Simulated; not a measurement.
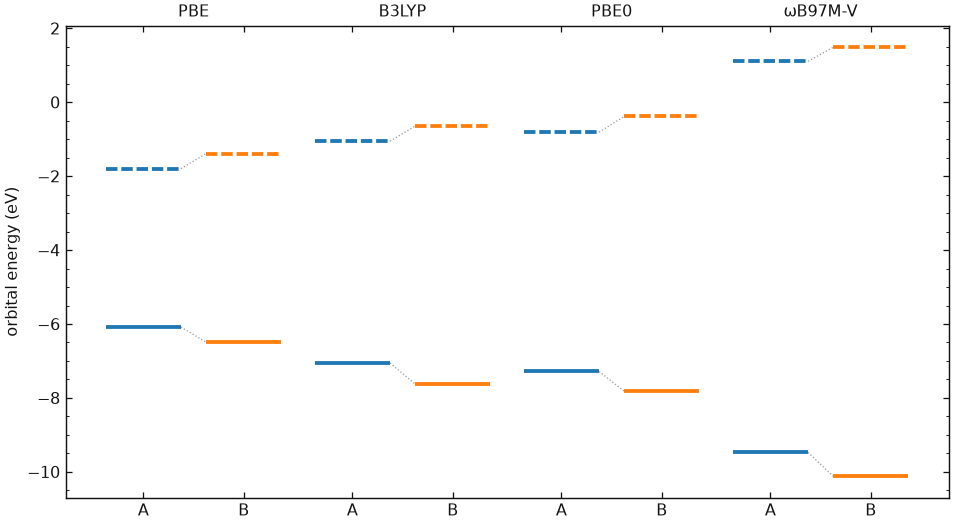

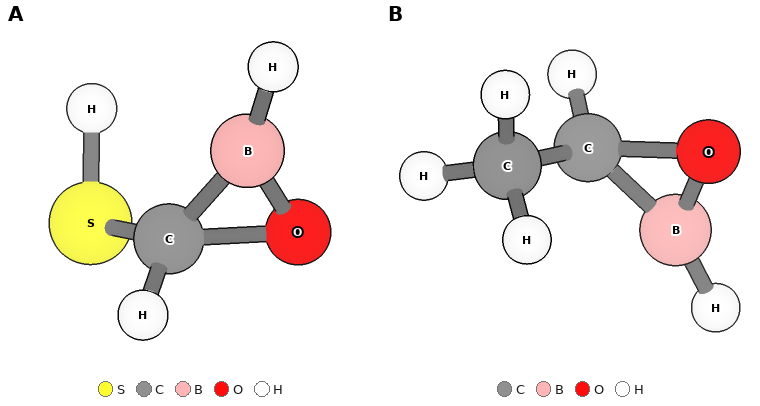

One change: A, CH₃BOS (SMILES S[C@@H]1BO1), becomes B, C₂H₅BO (SMILES C[C@@H]1BO1). SH on C is replaced by CH₃. HOMO (solid) and LUMO (dashed) computed in def2-TZVPP at PBE0-D4/def2-TZVP geometries, both minima by their frequencies, gas phase. Empty levels above zero depend strongly on the basis.

What does the change do to HOMO and LUMO?

Answer. PBE: the HOMO falls by 0.41 eV, the LUMO rises by 0.41 eV, and the separation goes from 4.29 to 5.10 eV. B3LYP: the HOMO falls by 0.57 eV, the LUMO rises by 0.41 eV, and the separation goes from 6.01 to 6.98 eV. PBE0: the HOMO falls by 0.54 eV, the LUMO rises by 0.42 eV, and the separation goes from 6.48 to 7.43 eV. ωB97M-V: the HOMO falls by 0.65 eV, the LUMO rises by 0.38 eV, and the separation goes from 10.58 to 11.61 eV.

Do the functionals agree on the effect?

Answer. They agree on the direction for both levels; the HOMO shift lies between −0.65 and −0.41 eV and the LUMO shift between 0.38 and 0.42 eV, while the separations themselves differ by up to 6.5 eV between functionals.
